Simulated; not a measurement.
# How bonds meet in amorphous ZrO₂

Amorphous ZrO₂ at 5.20 g/cm³. The cell comes from a melt at 5000 K, run with the pair potential of Pedone and co-workers (2006) and cooled to 300 K at 50 K/ps. After that the atoms were relaxed with PBE in the fixed cell. The density was set from the start. At this density PBE finds a pressure of −3.0 GPa: the cell would rather shrink.

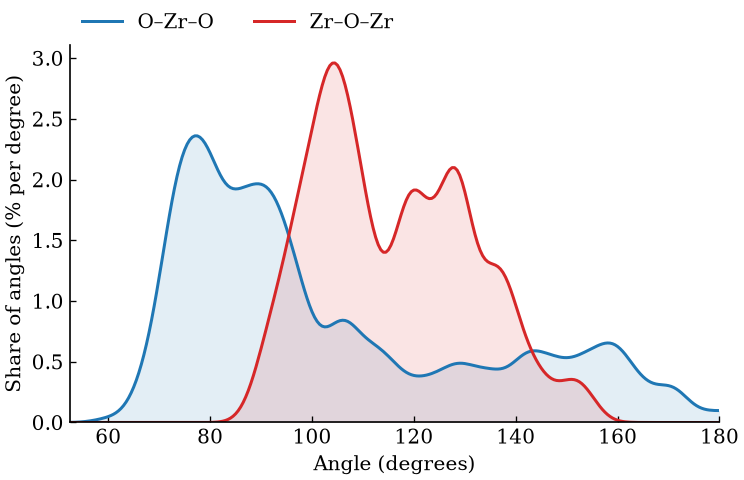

The O–Zr–O angles average 103.4° with a standard deviation of 29.5°; 20 of the 28 Zr atoms have six neighbours, 5 seven and 3 five, counted to 2.7 Å. The Zr–O–Zr angles average 116.0° with a standard deviation of 15.4°. The curves are smoothed by 3°.

Values given without a source come from calculations.

The run (relaxation of atoms, PBE, ZrO2, 84 atoms, k-mesh 1×1×1, cutoff 420 eV) took 8.2 min on 4 threads of Intel Xeon at 2.50GHz (Skylake/Cascade Lake), shared host.
